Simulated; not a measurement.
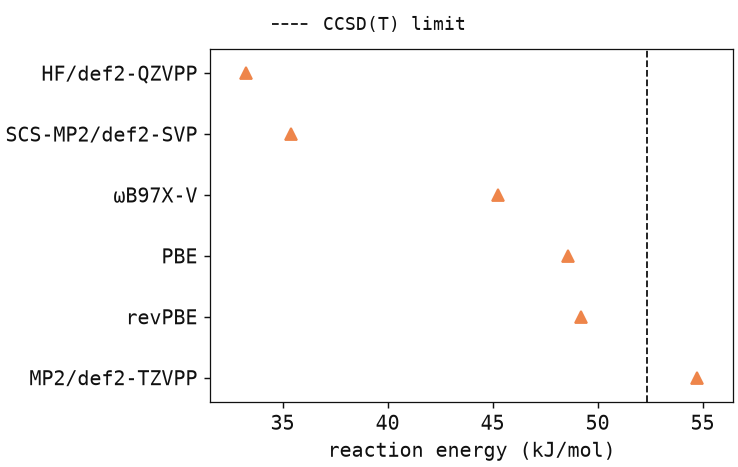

Electronic reaction energy of CH₈ClNSi₂ (NC[SiH2][SiH2]Cl) + BNH₄O (NBO) → CH₇BN₂O (NBOCN) + Si₂H₅Cl ([SiH3][SiH2]Cl) (SMILES in brackets) at several levels (functionals in def2-TZVPP unless a basis is named), isolated molecules at PBE0-D4 triple-zeta geometries, minima by their frequencies, no zero-point or thermal terms. The line is frozen-core CCSD(T) at the basis limit (MP2 extrapolated from triple and quadruple zeta, plus CCSD(T) less MP2 in a smaller set). No dispersion term is added to PBE and revPBE. The distance of SCS-MP2/def2-SVP and MP2/def2-TZVPP to the limit includes basis error. The limit lies 4.4 kJ/mol from CCSD(T)/def2-TZVPP, so the line itself is uncertain by a part of that.

> What range do the values span, the line included?

From 33.3 kJ/mol (HF/def2-QZVPP) to 54.7 kJ/mol (MP2/def2-TZVPP).

> What do zero-point energy and temperature add?

Zero-point change −4.2 kJ/mol; at 298.15 K and 1 bar the CCSD(T) limit plus thermal terms gives an enthalpy of reaction of 47.7 and a free energy of 47.7 kJ/mol (harmonic PBE0-D4 modes, ideal gas).

Caveats: one conformer of each flexible molecule.
